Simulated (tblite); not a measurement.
**Run report: C2H11BSSi2, geometry relaxation**

The run: geometry relaxation of C2H11BSSi2. Method and program: GFN2-xTB geometry optimisation, gas phase (tblite 0.8.0).

It belongs to a series of runs on one base structure; here: C replaced by Si.

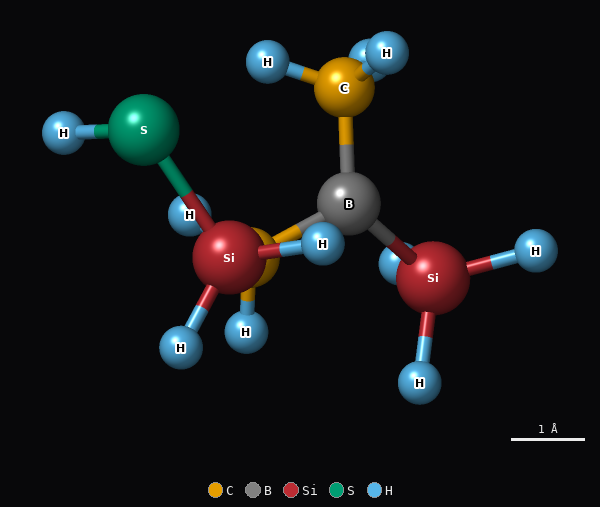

*The structure as given in the input (ball-and-stick view, seen at a tilt).*

### Input file
```
{"job": {"kind": "relax", "xc": "GFN2-xTB", "basis": "xTB"}, "charge": 0, "multiplicity": 1}
C     -0.557400    -1.345600     1.090400
B     -0.739900    -0.077700     0.144400
Si    -2.451700     0.430600    -0.592900
C      0.507500     0.280000    -0.789100
Si     1.823400     1.225400     0.163500
S      3.187600    -0.256600     0.913700
H     -1.385100    -2.067200     0.925100
H      0.377400    -1.891600     0.834600
H     -0.502700    -1.078200     2.164000
H     -2.256400     1.655300    -1.400500
H     -3.470700     0.651400     0.437600
H     -2.895500    -0.637400    -1.515200
H      0.944400    -0.689500    -1.112400
H      0.207500     0.836500    -1.682600
H      1.210600     1.854400     1.328300
H      2.457800     2.182000    -0.727600
H      3.536400    -1.059800    -0.191300
```

The first line tells a small driver script what to run in tblite; the rest is the geometry in Å.

Command:
```bash
OMP_NUM_THREADS=1 python <driver script> task.json out
```

### Output
```
step      E/eV     max force
  0    -484.54827    1.452
  1    -484.65099    0.987
  2    -484.73456    0.749
  3    -484.75995    0.659
  4    -484.84663    0.445
  5    -484.86611    0.413
  6    -484.90881    0.411
  7    -484.92428    0.290
  8    -484.93911    0.223
  9    -484.94647    0.162
 10    -484.95180    0.195
 11    -484.95495    0.192
 12    -484.95844    0.145
 13    -484.96221    0.133
 14    -484.96646    0.157
 15    -484.97110    0.193
 16    -484.97611    0.179
 17    -484.98040    0.159
 18    -484.98348    0.115
 19    -484.98585    0.121
 20    -484.98816    0.121
 21    -484.99090    0.128
 22    -484.99370    0.107
 23    -484.99595    0.108
 24    -484.99770    0.114
 25    -484.99953    0.144
 26    -485.00154    0.130
 27    -485.00311    0.106
 28    -485.00410    0.069
 29    -485.00490    0.067
 30    -485.00580    0.092
 31    -485.00675    0.077
 32    -485.00759    0.063
 33    -485.00833    0.069
 34    -485.00916    0.075
 35    -485.01025    0.099
 36    -485.01155    0.113
 37    -485.01281    0.089
 38    -485.01390    0.080
 39    -485.01492    0.071
 40    -485.01599    0.105
 41    -485.01704    0.108
 42    -485.01799    0.074
 43    -485.01886    0.082
 44    -485.01957    0.084
 45    -485.02003    0.054
 46    -485.02031    0.037
 47    -485.02052    0.034
 48    -485.02079    0.055
 49    -485.02113    0.062
 50    -485.02148    0.043
 51    -485.02176    0.046
 52    -485.02201    0.048
 53    -485.02233    0.052
 54    -485.02281    0.070
 55    -485.02343    0.062
 56    -485.02409    0.057
 57    -485.02474    0.061
 58    -485.02556    0.071
 59    -485.02679    0.117
 60    -485.02855    0.120
 61    -485.03038    0.109
 62    -485.03201    0.085
 63    -485.03355    0.090
 64    -485.03541    0.129
 65    -485.03699    0.107
 66    -485.03855    0.084
 67    -485.03954    0.080
 68    -485.04100    0.099
 69    -485.04245    0.114
 70    -485.04447    0.111
 71    -485.04605    0.081
 72    -485.04723    0.089
 73    -485.04846    0.095
 74    -485.04974    0.105
 75    -485.05095    0.089
 76    -485.05196    0.076
 77    -485.05312    0.086
 78    -485.05453    0.100
 79    -485.05651    0.145
 80    -485.05801    0.102
 81    -485.05881    0.065
 82    -485.05918    0.047
 83    -485.05955    0.047
 84    -485.06013    0.068
 85    -485.06108    0.063
 86    -485.06174    0.051
 87    -485.06213    0.038
 88    -485.06237    0.033
 89    -485.06263    0.037
 90    -485.06291    0.040
 91    -485.06321    0.034
 92    -485.06352    0.031
 93    -485.06381    0.044
 94    -485.06407    0.043
 95    -485.06434    0.036
 96    -485.06464    0.039
 97    -485.06500    0.040
 98    -485.06541    0.042
 99    -485.06578    0.042
100    -485.06612    0.080
101    -485.06653    0.050
102    -485.06717    0.061
103    -485.06762    0.046
104    -485.06804    0.037
105    -485.06836    0.032
106    -485.06853    0.025
107    -485.06862    0.022
108    -485.06871    0.022
109    -485.06887    0.028
110    -485.06911    0.046
111    -485.06939    0.048
112    -485.06960    0.033
113    -485.06972    0.024
114    -485.06981    0.026
115    -485.06997    0.037
116    -485.07022    0.054
117    -485.07060    0.063
118    -485.07101    0.054
119    -485.07133    0.035
120    -485.07152    0.027
121    -485.07167    0.051
122    -485.07188    0.038
123    -485.07227    0.045
124    -485.07265    0.057
125    -485.07304    0.058
126    -485.07350    0.056
127    -485.07401    0.055
128    -485.07463    0.064
129    -485.07533    0.061
130    -485.07600    0.049
131    -485.07611    0.139
132    -485.07654    0.120
133    -485.07711    0.069
134    -485.07763    0.045
135    -485.07830    0.052
136    -485.07903    0.047
137    -485.07961    0.047
138    -485.08022    0.076
139    -485.08072    0.074
140    -485.08153    0.123
141    -485.08220    0.082
142    -485.08355    0.061
143    -485.08397    0.058
144    -485.08471    0.064
145    -485.08516    0.053
146    -485.08558    0.061
147    -485.08589    0.040
148    -485.08615    0.031
149    -485.08635    0.024
150    -485.08648    0.020
151    -485.08656    0.017
152    -485.08662    0.012
153    -485.08667    0.014
154    -485.08670    0.015
155    -485.08673    0.011
156    -485.08675    0.008
```

### Trajectory as extended XYZ (Å, eV, eV/Å), 6 of the 157 frames kept, from step=0 to step=156
```
17
Properties=species:S:1:pos:R:3:forces:R:3 step=0 energy=-484.54827
C    -0.5574   -1.3456    1.0904    0.3090  -0.2010  -0.1350
B    -0.7399   -0.0777    0.1444    0.7170  -0.9370  -0.6750
Si   -2.4517    0.4306   -0.5929   -0.1190   0.3760   0.1740
C     0.5075    0.2800   -0.7891   -0.5290  -0.7750  -0.0070
Si    1.8234    1.2254    0.1635   -0.1210  -0.0050  -0.1540
S     3.1876   -0.2566    0.9137    0.6750  -0.7350  -0.5520
H    -1.3851   -2.0672    0.9251    0.4070   0.4850   0.4210
H     0.3774   -1.8916    0.8346   -0.5060   0.3050   0.4200
H    -0.5027   -1.0782    2.1640   -0.1710  -0.2940  -0.5810
H    -2.2564    1.6553   -1.4005   -0.3190  -0.0530   0.0030
H    -3.4707    0.6514    0.4376   -0.2650   0.0590  -0.1610
H    -2.8955   -0.6374   -1.5152   -0.0640   0.1540   0.0850
H     0.9444   -0.6895   -1.1124   -0.1430   0.5980  -0.0370
H     0.2075    0.8365   -1.6826    0.1640  -0.0900   0.1480
H     1.2106    1.8544    1.3283    0.2670   0.0180   0.1180
H     2.4578    2.1820   -0.7276    0.2560   0.1080   0.0290
H     3.5364   -1.0598   -0.1913   -0.5570   0.9890   0.9060
17
Properties=species:S:1:pos:R:3:forces:R:3 step=31 energy=-485.00675
C    -0.5453   -1.3832    1.0236    0.0050   0.0070   0.0200
B    -0.7132   -0.3100   -0.1158    0.0110  -0.0050  -0.0070
Si   -2.4821    0.4067   -0.5836   -0.0630   0.0360  -0.0270
C     0.5588    0.1808   -0.8967    0.0530   0.0390   0.0100
Si    1.8067    1.1618    0.1741   -0.0140  -0.0380  -0.0230
S     3.2615   -0.1867    1.0345   -0.0500   0.0140  -0.0410
H    -1.3549   -2.1116    1.0582    0.0090  -0.0120  -0.0280
H     0.3984   -1.9262    1.0113    0.0030  -0.0040   0.0070
H    -0.5919   -0.8607    1.9828    0.0220   0.0040  -0.0040
H    -2.4171    1.7051   -1.2799   -0.0110   0.0190   0.0390
H    -3.4062    0.5988    0.5445    0.0080   0.0200   0.0050
H    -3.2164   -0.4611   -1.5238    0.0380  -0.0160   0.0260
H     1.1045   -0.6745   -1.3049    0.0120   0.0120   0.0070
H     0.3071    0.8274   -1.7392   -0.0010  -0.0320  -0.0250
H     1.2473    1.8217    1.3475   -0.0190  -0.0260  -0.0350
H     2.5455    2.1056   -0.6696   -0.0160  -0.0350   0.0310
H     3.4904   -0.8820   -0.0728    0.0120   0.0180   0.0450
17
Properties=species:S:1:pos:R:3:forces:R:3 step=62 energy=-485.03201
C    -0.5009   -1.4332    0.9541   -0.0260   0.0240  -0.0210
B    -0.6996   -0.3493   -0.1701    0.0020   0.0120  -0.0720
Si   -2.4511    0.4876   -0.5038    0.0510  -0.0060   0.0400
C     0.5667    0.0767   -0.9903    0.0070  -0.0100  -0.0480
Si    1.7056    1.1438    0.1139    0.0060   0.0380  -0.0200
S     3.0614   -0.1164    1.2274   -0.0420   0.0350  -0.0580
H    -1.2932   -2.1803    0.9705    0.0170  -0.0390   0.0090
H     0.4591   -1.9467    0.9186   -0.0500  -0.0510   0.0240
H    -0.5543   -0.9336    1.9235   -0.0040  -0.0040   0.0350
H    -2.3646    1.8466   -1.0690    0.0100  -0.0130  -0.0250
H    -3.2955    0.6406    0.6888   -0.0290  -0.0090   0.0390
H    -3.2703   -0.2841   -1.4563    0.0260   0.0230   0.0020
H     1.1544   -0.7857   -1.3117    0.0340  -0.0420   0.0370
H     0.3468    0.6501   -1.8908   -0.0460   0.0700   0.0160
H     1.0144    1.9028    1.1479    0.0130  -0.0210  -0.0060
H     2.5465    2.0036   -0.7178    0.0030   0.0200  -0.0100
H     3.5678   -0.7106    0.1550    0.0270  -0.0270   0.0570
17
Properties=species:S:1:pos:R:3:forces:R:3 step=94 energy=-485.06407
C    -0.5165   -1.6515    0.8452    0.0070   0.0010  -0.0030
B    -0.6610   -0.4662   -0.1824   -0.0050   0.0000   0.0030
Si   -2.3138    0.5885   -0.3264   -0.0240  -0.0020   0.0120
C     0.5712   -0.0506   -1.0525    0.0030  -0.0120   0.0020
Si    1.6058    1.2228   -0.0719    0.0150   0.0020  -0.0010
S     2.7819    0.2785    1.4709   -0.0110  -0.0080  -0.0410
H    -1.3539   -2.3483    0.7971    0.0100   0.0140   0.0150
H     0.4029   -2.2292    0.7568   -0.0050  -0.0070  -0.0180
H    -0.5338   -1.2434    1.8583   -0.0140  -0.0070   0.0010
H    -2.0538    1.9798   -0.7436   -0.0080   0.0170   0.0030
H    -3.1085    0.7012    0.9066    0.0050  -0.0090  -0.0060
H    -3.2431    0.0679   -1.3437   -0.0040  -0.0120   0.0040
H     1.2298   -0.8827   -1.3110    0.0130  -0.0100  -0.0050
H     0.2905    0.4473   -1.9817    0.0180  -0.0030   0.0020
H     0.7998    2.1701    0.6833    0.0180   0.0250  -0.0060
H     2.5593    1.8736   -0.9705   -0.0020   0.0190   0.0110
H     3.5362   -0.4459    0.6556   -0.0140  -0.0070   0.0280
17
Properties=species:S:1:pos:R:3:forces:R:3 step=125 energy=-485.07304
C    -0.5064   -1.6730    0.7973    0.0060   0.0040  -0.0070
B    -0.6377   -0.4519   -0.1924    0.0270   0.0050   0.0200
Si   -2.3080    0.5885   -0.2814    0.0240  -0.0530   0.0030
C     0.6040   -0.0384   -1.0544   -0.0210   0.0080  -0.0070
Si    1.6419    1.2751   -0.1305   -0.0210  -0.0160  -0.0070
S     2.7061    0.4144    1.5345    0.0090  -0.0500  -0.0290
H    -1.3890   -2.3128    0.7915    0.0080   0.0040   0.0070
H     0.3657   -2.3067    0.6345   -0.0160   0.0120   0.0000
H    -0.4309   -1.2926    1.8193    0.0040   0.0070  -0.0250
H    -2.1282    2.0014   -0.6616    0.0230   0.0040   0.0000
H    -3.0678    0.6205    0.9770   -0.0090   0.0140   0.0180
H    -3.2514    0.0539   -1.2787    0.0020  -0.0060  -0.0120
H     1.2701   -0.8729   -1.2927   -0.0200   0.0180   0.0110
H     0.3271    0.4331   -1.9988   -0.0040   0.0000   0.0070
H     0.8544    2.3161    0.5130   -0.0020   0.0020  -0.0140
H     2.6432    1.8205   -1.0468    0.0250   0.0130   0.0090
H     3.2997   -0.5631    0.8602   -0.0330   0.0360   0.0250
17
Properties=species:S:1:pos:R:3:forces:R:3 step=156 energy=-485.08675
C    -0.4025   -1.6935    0.7403    0.0010   0.0000  -0.0020
B    -0.6019   -0.4563   -0.2157   -0.0030  -0.0040   0.0000
Si   -2.2817    0.5664   -0.2060    0.0010   0.0050   0.0010
C     0.5963   -0.0047   -1.1184   -0.0030  -0.0050   0.0020
Si    1.6603    1.3000   -0.2152   -0.0060   0.0020  -0.0050
S     2.3869    0.5405    1.6669   -0.0010   0.0030   0.0050
H    -1.3120   -2.2699    0.9034   -0.0020   0.0010   0.0000
H     0.3823   -2.3869    0.4372    0.0000   0.0030   0.0060
H    -0.1162   -1.3098    1.7233    0.0030  -0.0050  -0.0040
H    -2.1079    1.9899   -0.5493   -0.0010   0.0040  -0.0050
H    -2.9992    0.5643    1.0778    0.0020  -0.0020   0.0030
H    -3.2541    0.0591   -1.1905    0.0020  -0.0020  -0.0020
H     1.2641   -0.8238   -1.3982    0.0000  -0.0020  -0.0050
H     0.2779    0.4808   -2.0419    0.0010  -0.0010   0.0040
H     0.9165    2.4859    0.1815    0.0010   0.0030   0.0030
H     2.8313    1.6241   -1.0309    0.0030   0.0030   0.0020
H     2.7529   -0.6539    1.2259    0.0000  -0.0040  -0.0050
```

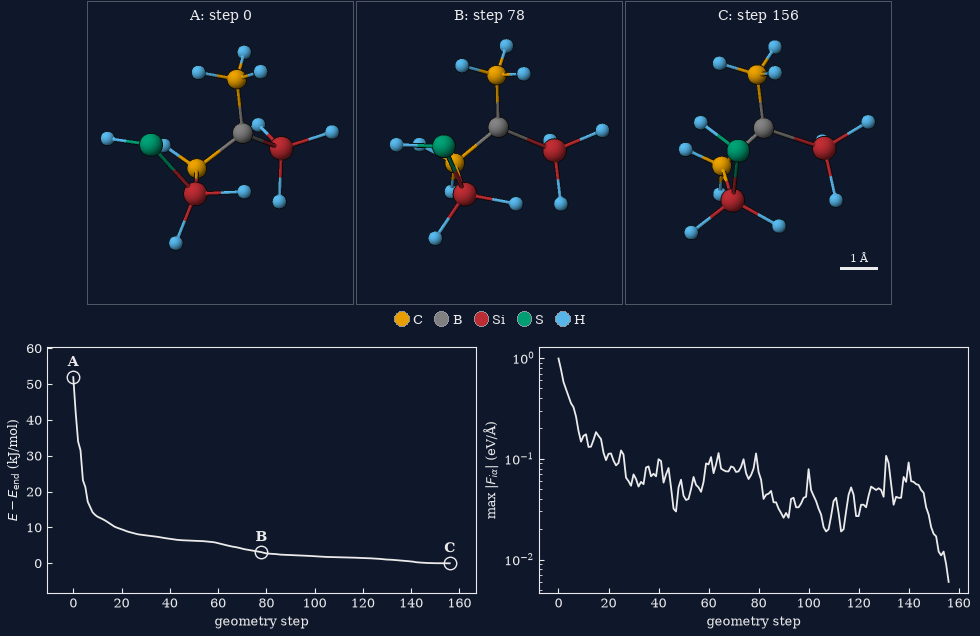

*Frames of the relaxation (ball-and-stick view, seen at a tilt) above the curves, on which the letters mark them (steps are counted from 0).*

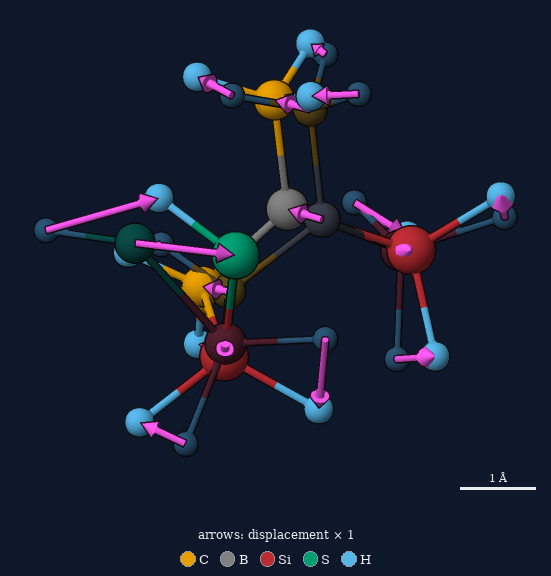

*Start (faint) and end (solid) with the displacements as pink arrows, at true length (ball-and-stick view, seen at a tilt). The two geometries are laid on each other by the best rigid fit.*

After 156 geometry steps the energy has fallen by 52.0 kJ/mol. The largest force component goes from 0.99 to 0.006 eV/Å. The atom that moves furthest after the best rigid fit is H17 (1.68 Å). Largest moves by element: H 1.68 Å, S 1.37 Å, C 0.57 Å, B 0.55 Å, Si 0.43 Å. Among the contacts that change: S6–H17 1.410 → 1.325 Å, B2–Si3 1.932 → 1.967 Å, B2–C4 1.599 → 1.567 Å, C4–Si5 1.880 → 1.911 Å. Among the angles that change: Si5–S6–H17 106.0° → 96.9°, B2–C4–H13 106.3° → 113.5°, Si3–B2–C4 114.2° → 120.4°. (Atoms are counted from 1 in the order of the input.)

### Key numbers

```csv
quantity,value
outcome,converged
total energy,−485.0867 eV
hardware,"1 CPU thread, shared host"
wall time,4.6 s
peak memory,0.18 GiB
```

Hardware: one thread of AMD EPYC. The machine was shared with other jobs.
